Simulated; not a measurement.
# Si(111) with OH, oxygen in 2 back bonds: bands and core levels, part 2 of 3

Aim: core-level components, unfolded bands and work function of Si(111) with OH, oxygen in 2 back bonds.

DFT, PBE, plane-wave PAW, default files, scalar-relativistic (the session's first sound run).

So far: Starting point; Bands by layer.

### 2. Bands by layer (continued)

Peaks of A(k,E) at the labelled points: for each region the eleven nearest the zero at most, each over 6 % of that point's highest, less those above the energy where the solved bands run out; weight and spread sum the levels within three half widths or 0.3 eV, so near peaks share levels. Peaks of the spectral function, the first 40 of 132 rows:

```tsv
point	weight on	E (eV)	A (1/eV)	weight near the peak	rms spread of levels (eV)
K	total	-2.31	2.94	0.861	0.082
K	total	-2.01	1.242	0.683	0.162
K	total	-1.81	1.776	0.911	0.157
K	total	-1.57	1.564	0.831	0.151
K	total	-1.01	0.762	0.369	0.142
K	total	-0.83	0.968	0.409	0.137
K	total	-0.67	0.608	0.284	0.084
K	total	2.05	1.667	0.986	0.088
K	total	2.23	3.226	1.122	0.11
K	total	2.55	1.686	1.015	0.131
K	total	2.77	2.953	1.627	0.142
K	top	-2.51	0.374	0.139	0.169
K	top	-2.23	0.25	0.151	0.206
K	top	-1.81	0.551	0.286	0.153
K	top	-1.57	0.498	0.271	0.154
K	top	-1.35	0.247	0.145	0.148
K	top	-1.21	0.256	0.122	0.135
K	top	-1.01	0.358	0.178	0.146
K	top	-0.83	0.433	0.205	0.144
K	top	-0.65	0.323	0.142	0.087
K	top	2.05	0.282	0.153	0.091
K	top	2.23	0.491	0.189	0.123
K	middle	-2.31	1.815	0.515	0.069
K	middle	-2.01	0.694	0.373	0.164
K	middle	-1.81	0.935	0.508	0.161
K	middle	-1.57	0.895	0.457	0.149
K	middle	-1.01	0.32	0.157	0.137
K	middle	-0.83	0.438	0.167	0.128
K	middle	2.05	1.113	0.692	0.086
K	middle	2.23	2.247	0.767	0.105
K	middle	2.55	0.945	0.542	0.132
K	middle	2.77	1.554	0.853	0.143
K	middle	2.93	1.682	0.81	0.126
K	bottom	-3.87	2.322	1.104	0.169
K	bottom	-3.63	1.491	0.848	0.137
K	bottom	-3.15	1.633	0.58	0.096
K	bottom	-2.31	0.866	0.232	0.054
K	bottom	-1.83	0.254	0.094	0.144
K	bottom	2.23	0.472	0.158	0.115
K	bottom	2.79	1.009	0.56	0.139
```

The DOS has structure finer than the step of the table below, so its rows give means over 2 eV, whole bins alone (the curve runs from -22.8 to 4.94 eV). Peaks (eV: height): total -3.8: 28.7, -2.5: 22.7, 3.3: 21.7, 4.4: 29.9; Si 3p -3.8: 13.2, -2.5: 17.9, -1.5: 15.5, 4.3: 15.3; O 2p -7.9: 7.24, -4.6: 7.81, -3.8: 10.3, -3.0: 7.39; Si 3s -10.6: 5.67, -9.7: 6.67, -9.2: 9.16, -8.6: 5.72; H 1s -20.3: 1.95, -7.9: 1.86, -3.9: 2.71, 4.3: 1.56.

Table of DOS by E, zero at the valence-band maximum; means over each step; values in states/eV/cell:

```tsv
E (eV)	total	Si 3p	O 2p	Si 3s	H 1s	O 2s
-20	5.86	0.578	0.129	0.319	0.521	4.27
-18	0	0	0	0	0	0
-16	0	0	0	0	0	0
-14	0	0	0	0	0	0
-12	0.679	0.0946	0.0127	0.555	0.0108	0.00147
-10	8.31	1.79	1.16	4.97	0.280	0.0455
-8	8.53	2.14	2.37	3.20	0.634	0.0954
-6	9.91	3.99	2.36	2.70	0.541	0.198
-4	16.8	7.44	6.95	1.21	0.825	0.201
-2	16.2	12.8	1.91	0.758	0.399	0.0395
0	3.53	2.98	0.333	0.0810	0.0270	0.0135
2	10.2	5.73	0.249	2.29	0.249	0.142
```

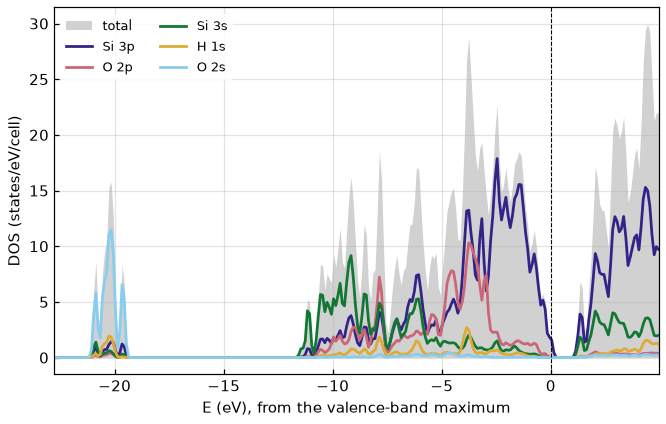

DOS, plotted against E.

This run's widths, added to any smearing of the DOS itself: Gaussian 0.35 eV, Lorentzian 0.2 eV plus 0.05 an eV of depth. Table of intensity by binding energy, zero at the valence-band maximum; values in % of the maximum within 13 eV:

```tsv
binding energy (eV)	21.2 eV	100 eV	1486.7 eV	2150 eV	9251.7 eV
0.0	4.16	5.51	9.60	7.59	3.48
2.5	38.8	42.3	61.1	50.2	28.4
5.0	52.9	55.8	59.4	51.8	38.1
7.5	32.0	32.5	63.7	60.8	55.5
10.0	17.6	20.4	83.9	84.0	83.9
12.5	-	1.79	7.13	6.97	6.55
15.0	-	1.25	4.29	3.89	2.90
17.5	-	3.00	11.0	9.59	6.07
20.0	-	39.3	147	128	77.6
22.5	-	4.21	15.8	13.8	8.56
```

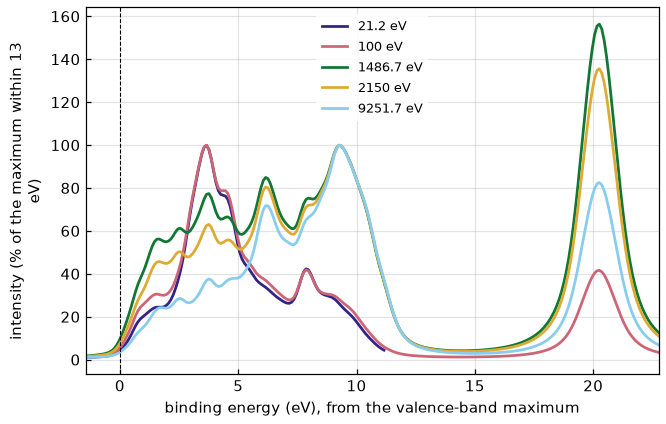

Intensity, plotted against binding energy.

Maxima picked by a test of local sharpness, so broad peaks and shoulders can be missing; peaks within 0.45 eV of a curve's cut are left out. Valence peaks, by row:

```tsv
photon energy (eV)	binding energy (eV)	height (% of the maximum within 13 eV)	main shell	its share (%)
21.2	7.886	42.45	O 2p	84.87
21.2	3.636	100	O 2p	93.74
100	20.24	41.66	O 2s	92.37
100	7.886	41.94	O 2p	82.22
100	3.636	100	O 2p	89.7
100	1.536	30.56	O 2p	58.79
1487	20.24	156.5	O 2s	95.19
1487	9.286	100	Si 3s	85.89
1487	7.986	75.27	Si 3s	72.91
1487	6.186	85.01	Si 3s	65.98
1487	4.536	66.58	Si 3s	36.87
1487	3.736	77.56	Si 3p	31.7
1487	2.536	61.3	Si 3p	54.09
1487	1.636	56.3	Si 3p	63.83
2150	20.24	135.7	O 2s	94.88
2150	9.286	100	Si 3s	89.79
2150	6.186	80.59	Si 3s	73.04
2150	4.586	55.86	Si 3s	46.14
2150	3.736	63.11	Si 3s	40.21
2150	2.536	50.37	Si 3p	49.55
2150	1.636	45.74	Si 3p	58.73
9252	20.24	82.58	O 2s	93.11
9252	9.286	100	Si 3s	96.75
9252	6.186	71.99	Si 3s	88.99
9252	3.786	37.62	Si 3s	71.05
9252	2.536	28.57	Si 3s	69.09
```

From the valence-band maximum. Table of planar mean, electrostatic potential by z:

```tsv
z (Å)	planar mean, electrostatic potential (eV)
0	4.86
1	4.75
2	4.75
3	4.75
4	4.75
5	4.75
6	4.61
7	2.18
8	-3.95
9	-10.9
10	0.0553
11	-1.87
12	-11.1
13	-1.95
14	0.0304
15	-10.6
16	-6.17
17	-0.109
18	2.89
19	4.98
20	5.02
21	5.03
22	5.03
23	5.03
24	4.99
25	4.89
```

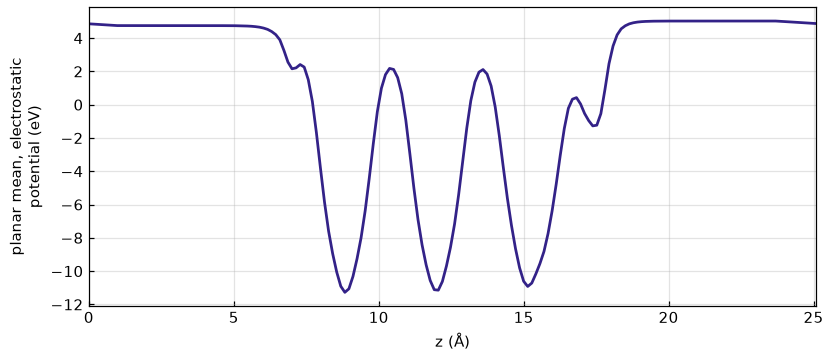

Planar mean, electrostatic potential against z.

The intensity has structure finer than the step of the table below, so its rows give means over 2 eV, whole bins alone (the curve runs from -22.8 to 1.44 eV). Peaks (eV: height): O K -7.9: 39.1, -3.7: 99.8; O K, E along x -7.9: 46.7, -3.7: 92.6; O K, E along y -3.5: 140; O K, E along z -7.9: 42.6, -4.6: 98.5; Si K-beta -1.7: 99.9.

Shapes are the site's partial DOS without matrix elements, which overweights lines from ligand s bands. Intensity against emission energy less the core level's binding energy, zero at the valence-band maximum; means over each step; 7 of 9 lines; values in % of the unpolarised maximum:

```tsv
emission energy less the core level's binding energy (eV)	O K	O K, E along x	O K, E along y	O K, E along z	Si K-beta	Si K-beta, E along x	Si K-beta, E along y
-20	1.16	1.72	0.997	0.763	2.96	1.82	2.37
-18	0.340	0.414	0.300	0.304	0.929	0.672	0.929
-16	0.330	0.351	0.289	0.351	0.652	0.606	0.639
-14	0.548	0.553	0.472	0.617	0.954	0.957	0.954
-12	1.69	1.58	1.46	2.05	2.85	2.96	2.88
-10	14.3	12.8	11.5	18.5	13.1	14.1	13.7
-8	28.4	32.0	21.6	31.7	19.8	19.8	19.9
-6	32.2	40.6	22.7	33.4	32.7	32.5	31.2
-4	79.0	70.7	91.4	74.9	58.7	56.4	56.4
-2	27.5	22.4	40.3	19.9	93.8	96.9	94.6
0	5.59	6.25	6.85	3.66	30.2	35.7	36.9
```

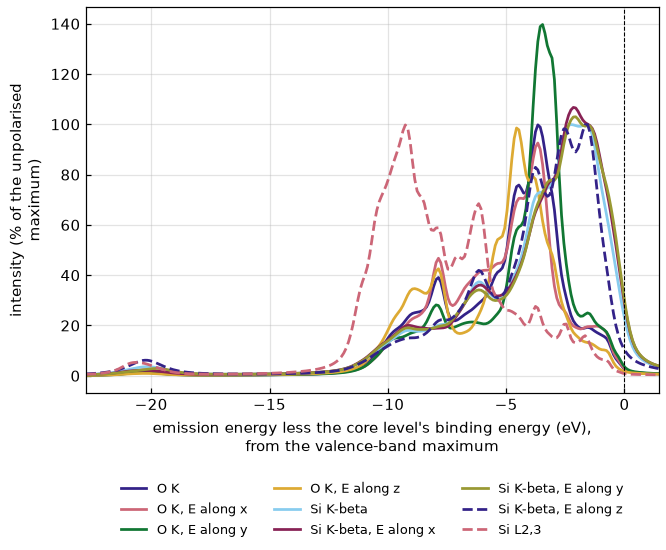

Intensity against emission energy less the core level's binding energy.

Window up to 4.9 eV. Shell moments, by row:

```tsv
element	shell	occupied states an atom	centre of occupied part (eV)	rms width of occupied part (eV)	centre up to the window's top (eV)	rms width up to the window's top (eV)
O	2s	1.653	-18.49	4.826	-17	7.216
O	2p	5.079	-5.183	2.724	-4.866	3.127
H	1s	0.8107	-8.014	5.882	-4.781	7.292
Si	3s	1.151	-8.036	3.155	-5.09	5.655
Si	3p	2.654	-3.989	3.385	-1.377	4.515
```

Broadened DOS, unweighted empty DOS against E, zero at the valence-band maximum; read off at these points:

```tsv
E (eV)	broadened DOS, unweighted empty DOS (states/eV/cell)
0.250	1.1e-4
0.500	0.00703
0.750	0.141
1.000	1.11
1.250	3.25
1.500	4.88
1.750	7.76
2.000	12.3
2.250	13.8
2.500	13.5
2.750	16.1
3.000	19.3
3.139	19.8
3.250	19.5
3.500	17.6
3.750	17.2
4.000	20.0
4.250	24.6
```

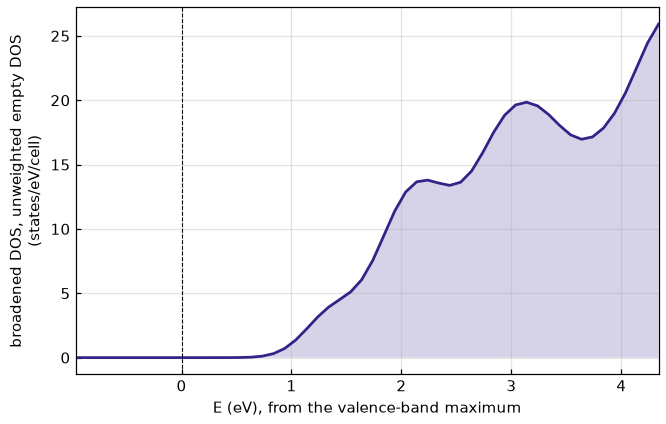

Broadened DOS, unweighted empty DOS against E.

Recipe: projected DOS times atomic cross section and asymmetry factor (linear light, 54.7° from the polarisation), occupied states only, Fermi edge at 20 K, a Lorentzian width of 0.2 eV growing by 0.05 eV per eV of binding energy, and a resolution of 0.35 eV. Each atom is damped by exp[−depth/(λ cos θ)], θ = 45° from the normal, λ from the universal curve. Curves are cut 10 eV under the photon energy, above any shell that the free atom's threshold puts out of reach, or at the lower edge of the window: 11.2 eV at 21.2 eV, 22.8 eV at 100 eV, 22.8 eV at 1486.7 eV, 22.8 eV at 2150 eV and 22.8 eV at 9251.7 eV. Matrix elements of the solid and inelastic losses aren't modelled, nor non-dipole terms, which matter above 3 keV.

How the area divides among the shells (%):

```tsv
shell	21.2 eV	100 eV	1486.7 eV	2150 eV	9251.7 eV
O 2s	0.0	19.2	36.0	34.6	27.4
O 2p	88.2	65.3	7.5	5.1	1.0
H 1s	5.0	0.4	0.1	0.0	0.0
Si 3s	1.8	4.9	40.9	47.4	67.0
Si 3p	4.9	10.2	15.5	12.9	4.7
```

Regions along c: top from 15.1 to 21.7 Å, middle from 9.9 to 15.0 Å, bottom from 3.0 to 9.9 Å. The top region's edge passes close to a layer, so the weights are only a guide.

The largest force component on a free atom is 0.025 eV/Å, so the atoms are at rest for these settings too.

### 3. Core levels by total-energy differences

This step: DFT, PBE, plane-wave PAW, own files, scalar-relativistic.

XPS shifts tell sites apart. Each chosen atom gets a core hole in a self-consistent pass of its own.

input.yaml

```yaml
crystal:
  lattice:
    - [7.6791796437, 0.0, 0.0]
    - [3.8395898218, 6.6503646517, 0.0]
    - [0.0, 0.0, 25.2337769138]
  atoms:
    - { symbol: H, position: [0.1899467296, 0.0526603288, 0.7014152528] }
    - { symbol: H, position: [0.4966231452, 0.1134820975, 0.7010995955] }
    - { symbol: H, position: [0.0173165765, 0.5471184592, 0.6966947068] }
    - { symbol: H, position: [0.588761509, 0.5072705511, 0.6989179873] }
    - { symbol: O, position: [0.0823672907, 0.0209614464, 0.6964881942] }
    - { symbol: O, position: [0.4710996013, 0.0147689417, 0.6840259886] }
    - { symbol: O, position: [-0.0080955711, 0.4440124966, 0.6823543342] }
    - { symbol: O_h, position: [0.4887738971, 0.4856178644, 0.6811400034] }
    - { symbol: Si_h, position: [0.0561316038, -0.0422375058, 0.636646539] }
    - { symbol: Si, position: [0.5075114046, 0.0003174693, 0.6174190728] }
    - { symbol: Si, position: [0.0014907522, 0.4450332915, 0.615621146] }
    - { symbol: Si_h, position: [0.4773784009, 0.5144139937, 0.6148296141] }
    - { symbol: O, position: [0.8494666849, 0.115545922, 0.6044191863] }
    - { symbol: O, position: [0.9982936027, 0.7789399403, 0.6399735016] }
    - { symbol: Si_h, position: [0.7984935176, 0.3378974549, 0.5800529575] }
    - { symbol: Si, position: [0.3303253724, 0.3288789154, 0.5835369926] }
    - { symbol: Si, position: [0.8389208128, 0.7819182501, 0.5917273421] }
    - { symbol: Si, position: [0.3381500972, 0.8432030203, 0.5844245089] }
    - { symbol: Si, position: [0.8274419767, 0.33766206, 0.4880651608] }
    - { symbol: Si, position: [0.3346954599, 0.3310037105, 0.4904310082] }
    - { symbol: Si, position: [0.8400315062, 0.8300197775, 0.4963551041] }
    - { symbol: Si, position: [0.3304048873, 0.8364947833, 0.4910569102] }
    - { symbol: Si_h, position: [0.1638201985, 0.1688267431, 0.4593401574] }
    - { symbol: Si, position: [0.6689938721, 0.1603634405, 0.4599194767] }
    - { symbol: Si, position: [0.1671270798, 0.6655065559, 0.4600884828] }
    - { symbol: Si, position: [0.6659395179, 0.6735876283, 0.4602226366] }
    - { symbol: Si, position: [0.166666667, 0.166666667, 0.36632459] }
    - { symbol: Si, position: [0.666666667, 0.166666667, 0.36632459] }
    - { symbol: Si, position: [0.166666667, 0.666666667, 0.36632459] }
    - { symbol: Si, position: [0.666666667, 0.666666667, 0.36632459] }
    - { symbol: Si, position: [0.0, 0.0, 0.335264912] }
    - { symbol: Si, position: [0.5, 0.0, 0.335264912] }
    - { symbol: Si, position: [0.0, 0.5, 0.335264912] }
    - { symbol: Si, position: [0.5, 0.5, 0.335264912] }
    - { symbol: H, position: [0.0, 0.0, 0.277405956] }
    - { symbol: H, position: [0.5, 0.0, 0.277405956] }
    - { symbol: H, position: [0.0, 0.5, 0.277405956] }
    - { symbol: H, position: [0.5, 0.5, 0.277405956] }
kpoints:
  mp_grid: { grid: [3, 3, 1] }
scf:
  occupations: { method: fermi_dirac, width: 0.02 }
  n_extra_bands: 26
hamiltonian:
  xc: pbe
  pseudopotentials: { kind: paw, source: dft }
output:
  forces: true
  write_potential: true
  volumetric_format: []
  core_levels:
    shells: { O_h: "1s", Si_h: "2p" }
    counted_from: conduction_bottom
    add_spin: always
efield:
  axis: 3
  dipole_correction: true
```

Run with:

```sh
$ dft run input.yaml --threads 4 --pin off --max-ram 8192MiB --backend cpu --events-out ev --progress --plain --runs-dir out
```

Numbers of over 12 decimals in the logs are rounded to 6 here.

The log of the run:

```text
[...]
Crystal: 38 atoms, lattice volume = 1288.672 Å³
Basis set: ecut = 930 eV, 82787 PW (Γ), exchange–correlation on 180×180×576 points (8 copies of the dense FFT grid, shifted against one another)
Bands: 96, of which v1, the nominal top of the filled ones, is band 70 counted from 1 (69 counted from 0)
Symmetry: 1 space group operations
[...]
k-points: 5 of 9 (time reversal used)
[...]
SCF iter   1: F=—  HF=-18804.189314 eV  |F-HF|=—  |Δ(HF+E_count)|=         —  Δρ=6.15e-2  dr2=4.57e1  ethr=3.10e-3  p=0.000 e·Å  D=2.97e-9 V/Å  ΔV_dip=-0.00 eV  dr2_dipole=2.19e-1  V_vac-E_F(+/−)=6.34/6.34 eV  ⟨swp⟩=10.0  Hψ=3064  notcnv=0  defer=45
[...]
SCF iter  12: F=-18791.630106 eV  HF=-18791.630106 eV  |F-HF|=9.31e-9  |Δ(HF+E_count)|=   9.97e-8  Δρ=1.64e-6  dr2=2.91e-8  ethr=7.14e-11  p=-0.079 e·Å  D=-1.11e-2 V/Å  ΔV_dip=0.28 eV  dr2_dipole=4.12e-10  V_vac-E_F(+/−)=4.42/4.14 eV  ⟨swp⟩=32.0  Hψ=6068  notcnv=0
SCF 1 converged in 12 iterations: F = -18791.630106 eV  dr2 = 2.91e-8
[...]
── core hole 1/5: 1s of O_h 7 ──
── 1s of O_h 7: 531.620 eV over the cell without the hole, in 16 iterations ──
── core hole 2/5: 2p of Si_h 8 ──
── 2p of Si_h 8: 101.847 eV over the cell without the hole, in 15 iterations ──
── core hole 3/5: 2p of Si_h 11 ──
── 2p of Si_h 11: 100.423 eV over the cell without the hole, in 16 iterations ──
── core hole 4/5: 2p of Si_h 14 ──
── 2p of Si_h 14: 100.349 eV over the cell without the hole, in 17 iterations ──
── core hole 5/5: 2p of Si_h 22 ──
── 2p of Si_h 22: 99.906 eV over the cell without the hole, in 15 iterations ──
SCF converged after 12 iterations
Free energy (F): -18791.630106 eV
[...]
Internal energy: -18791.630106 eV  (E = F + TS)
E sigma→0 (E₀):  -18791.630106 eV
Fermi energy:    0.299169 eV
Dipole field:    D = -0.011066 V/Å  (p = -0.078809 e·Å, saw-weighted, corrected)
Work function:   Φ+ = 4.4153 eV   Φ− = 4.1361 eV
[...]
--- Forces (eV/Å), atoms counted from 1 ---
  atom   1  H       -0.01907328     0.00282843    -0.00169540
  atom   2  H       -0.01593607    -0.01523783    -0.01197880
  atom   3  H       -0.02244569    -0.02378709    -0.01012997
  atom   4  H       -0.01274923    -0.00445771    -0.01253458
  atom   5  O        0.01804118    -0.00158509     0.00884401
  atom   6  O        0.01908568     0.00925023     0.00697308
  atom   7  O        0.02341915     0.02569683     0.00967856
  atom   8  O_h      0.01169127     0.00450682     0.02303994
  atom   9  Si_h    -0.03073678    -0.00768151    -0.01934116
  atom  10  Si      -0.00472363     0.00906908    -0.00503929
  atom  11  Si      -0.00875387     0.00404140    -0.00833438
  atom  12  Si_h     0.00397221    -0.00697992    -0.00628342
  atom  13  O        0.01879546     0.00026576     0.00340215
  atom  14  O        0.02504396     0.01369583     0.00656583
  atom  15  Si_h    -0.00479661    -0.00707257    -0.00253395
  atom  16  Si       0.00497663     0.00322391    -0.00120974
  atom  17  Si       0.00221867    -0.00536450     0.00133803
  atom  18  Si      -0.00346819    -0.00337623     0.01115152
  atom  19  Si       0.00370634    -0.00212931     0.00429900
  atom  20  Si      -0.00597595    -0.00040183     0.00009519
  atom  21  Si      -0.00614240     0.00333421    -0.00241341
  atom  22  Si      -0.00089514     0.00340877     0.00070544
  atom  23  Si_h    -0.00024543     0.00147770    -0.00385145
  atom  24  Si       0.00141276     0.00184917     0.00336601
  atom  25  Si       0.00241021    -0.00266835     0.00341484
  atom  26  Si      -0.00048949    -0.00191986    -0.00105074
  atom  27  Si       0.01166312    -0.01906420    -0.18732850
  atom  28  Si      -0.06124039    -0.17977474    -0.06613093
  atom  29  Si      -0.02959753     0.04389886    -0.03848873
  atom  30  Si       0.08024884     0.15433953    -0.01418324
  atom  31  Si       0.00010324     0.01420963     0.81880082
  atom  32  Si       0.02185894    -0.00172220     0.75754182
  atom  33  Si       0.00453590    -0.02102182     0.84845100
  atom  34  Si      -0.02342879     0.00414890     0.94954944
  atom  35  H        0.00230118    -0.00511551    -0.76880644
  atom  36  H       -0.01736534     0.00648759    -0.77649121
  atom  37  H       -0.00405362     0.00957311    -0.76452424
  atom  38  H        0.01663249    -0.00593539    -0.75492450
  max |Σ_I F_I| component: 5.74e-5 eV/Å
--- Band table (eV; the first three rows and the last of 5) ---
  k-point 0: bands = [... 66 lower, -0.8376, -0.6983, -0.3397, -0.3161, 0.9106, 0.9623, 1.0307, 1.3678, ... 22 higher]
  k-point 1: bands = [... 66 lower, -1.3532, -1.1148, -0.9350, -0.6145, 1.0918, 1.5120, 1.6986, 1.8114, ... 22 higher]
  k-point 2: bands = [... 66 lower, -1.3699, -1.0939, -1.0039, -0.7023, 1.0743, 1.4608, 1.6442, 1.7760, ... 22 higher]
  k-point 4: bands = [... 66 lower, -1.5232, -1.3335, -1.1369, -0.9603, 1.7357, 1.9309, 2.0996, 2.2353, ... 22 higher]
--- Core levels from the conduction bottom, as differences alone (as output.core_levels.counted_from types it; a hole's nearest image at 7.7 Å) ---
  the holes have spin, as output.core_levels.add_spin types it
  atom         alike  shell      binding/eV   shift/eV difference/eV images/eV   SCF
  O_h 7            1     1s               –     +0.000       531.620         –    16
  Si_h 8           1     2p               –     +0.000       101.847         –    15
  Si_h 11          1     2p               –     -1.424       100.423         –    16
  Si_h 14          1     2p               –     -1.497       100.349         –    17
  Si_h 22          1     2p               –     -1.941        99.906         –    15
  the dataset of O_h with a 1s hole: scattering error 0.000 eV (0.000 eV in the local channel); free atom: scalar-relativistic, large components
  the dataset of Si_h with a 2p hole: scattering error 0.008 eV (0.040 eV in the local channel); free atom: scalar-relativistic, large components
  the two lines of Si_h's 2p: 2p1/2 +0.408 eV and 2p3/2 -0.204 eV off its levels, 1 : 2 in strength
  O_h 7 1s: stability_check_not_made
```

It took 20 min on 4 threads of Intel Xeon at 2.80GHz (Skylake/Cascade Lake), shared host; peak memory 7.4 GiB.

This step gave:

```yaml
free_energy: -18791.6301 eV
fermi_energy: 0.2992 eV
gap_on_the_k_mesh: 1.227 eV
ionisation_potential_upper_face: 5.031 eV
upper_vacuum_level_less_the_lowest_empty_level_kohn_sham_affinity: 3.804 eV
```

Each level is the free energy with the hole less that without it. The electron stays in the lowest empty state, so these are excitation energies, not binding energies. The hole's nearest image is 7.7 Å away.

```tsv
atom	region	shell	level (eV)	shift (eV)	potential at nucleus, shift (V)	j lines (eV)	doubts
O8	adsorbate	1s	531.62	-	+0.00	-	stability check not made
Si9	layer 1	2p	101.85	+1.94	+1.12	102.25 / 101.64	-
Si12	layer 1	2p	100.42	+0.52	+0.34	100.83 / 100.22	-
Si15	layer 2	2p	100.35	+0.44	+0.01	100.76 / 100.15	-
Si23	middle	2p	99.91	+0.00	+0.00	100.31 / 99.70	-
```

Levels of p, d and f shells are means over their two j lines, weighted by degeneracy; the splitting comes from the atom's own solve. Shifts count from the last listed atom of each element. With the electron kept in the cell, its attraction to the hole differs by site and enters these shifts. A higher potential at the nucleus binds core electrons more tightly, so that column is a rough initial-state shift.

The intensity has structure finer than the step of the table below, so its rows give means over 0.25 eV, whole bins alone (the curve runs from 98.2 to 104 eV). Peaks (eV: height): 99.712: 44.7, 100.200: 100, 100.804: 42.8, 101.640: 44.7, 102.244: 22.3.

The Si 2p lines of the listed atoms alone (other atoms of the cell aren't counted), as Gaussians 0.3 eV wide, no depth weighting. Table of intensity by Si 2p level; means over each step:

```tsv
Si 2p level (eV)	intensity (%)
99.00	1.9e-4
99.25	0.310
99.50	15.4
99.75	37.6
100.00	44.0
100.25	85.1
100.50	23.0
100.75	36.0
101.00	15.1
101.25	1.42
101.50	24.4
101.75	29.7
102.00	6.37
102.25	19.1
102.50	4.91
102.75	0.0552
103.00	0
```

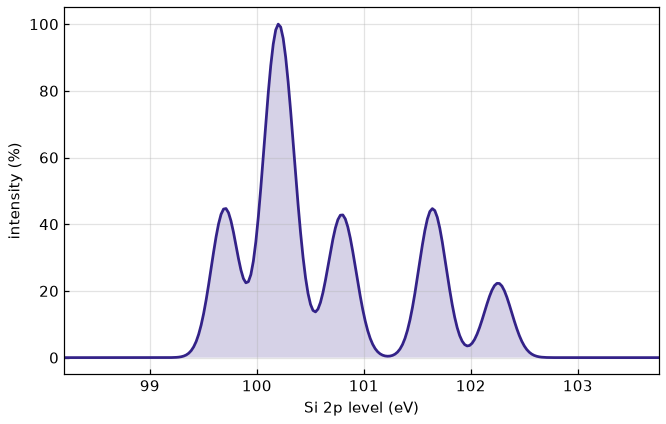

Intensity, plotted against Si 2p level.

[end of part 2 of 3]

[Logs are printed without paths, hosts, clocks, repeated set-up lines and the standing remarks that a program may print on its own settings, such as how far it seeks lower states.]

[Hosts, paths, dates, database ids (printed as entryN), source tags and the programs' standing remarks are cut or masked in the printed files.]

[Maps of the electrostatic potential energy from the program leave out the sawtooth potential of an applied field or a dipole correction, so their vacuum need not be flat; work functions include it.]
